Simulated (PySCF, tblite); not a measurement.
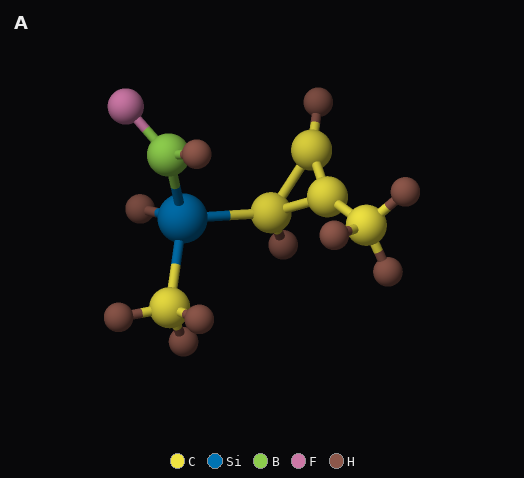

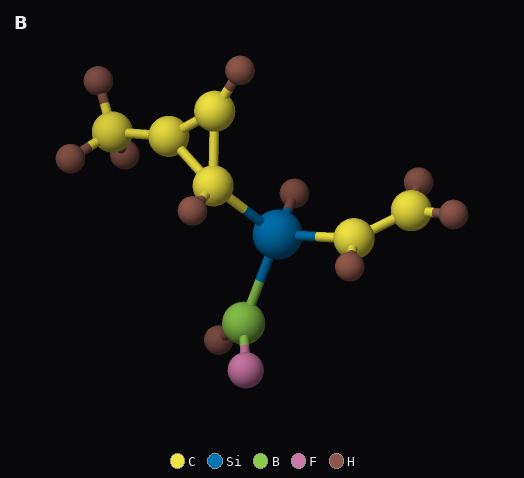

Two related species, optimised with GFN2-xTB; properties computed with PySCF 2.14.0. Both: charge 0, singlet.

**What are A and B?**

A is C5H10BFSi (CC1=C[C@@H]1[Si@@H](C)BF), B is C6H10BFSi (C=C[Si@@H](BF)[C@H]1C=C1C).

Compare them. With PBE0/pcSseg-1: dipole moment (D), HOMO–LUMO gap (eV), HOMO energy (Kohn–Sham orbital) (eV), shielding of Si (ppm), Hirshfeld charge of Si (e), IAO charge of Si (e). With GFN2-xTB: mean Si–B length (Å), mean Si–C length (Å), mean Si–H length (Å).

| quantity | A | B |
| --- | --- | --- |
| dipole moment (D) | 2.00 | 1.81 |
| HOMO–LUMO gap (eV) | 4.96 | 4.91 |
| HOMO energy (Kohn–Sham orbital) (eV) | −6.49 | −6.44 |
| shielding of Si (ppm) | 399.8 | 381.7 |
| Hirshfeld charge of Si (e) | 0.27 | 0.26 |
| IAO charge of Si (e) | 0.71 | 0.69 |
| mean Si–B length (Å) | 1.977 | 1.976 |
| mean Si–C length (Å) | 1.908 | 1.900 |
| mean Si–H length (Å) | 1.480 | 1.479 |

Each is one conformer, and GFN2-xTB frequency runs at these geometries show minima.

The geometry is semi-empirical. Around B, Si such bond lengths and angles can be off by a tenth of an ångström or more and by several degrees, and values that hang on the shape move with them.

Wall-clock times with 18 to 19 atoms in the input: PBE0/pcSseg-1 NMR shielding in PySCF (2 runs), 2.3 to 2.5 min each. They ran on one thread of Intel Xeon at 2.5 GHz. The times give a sense of scale. The hosts were shared, so the times are rough.
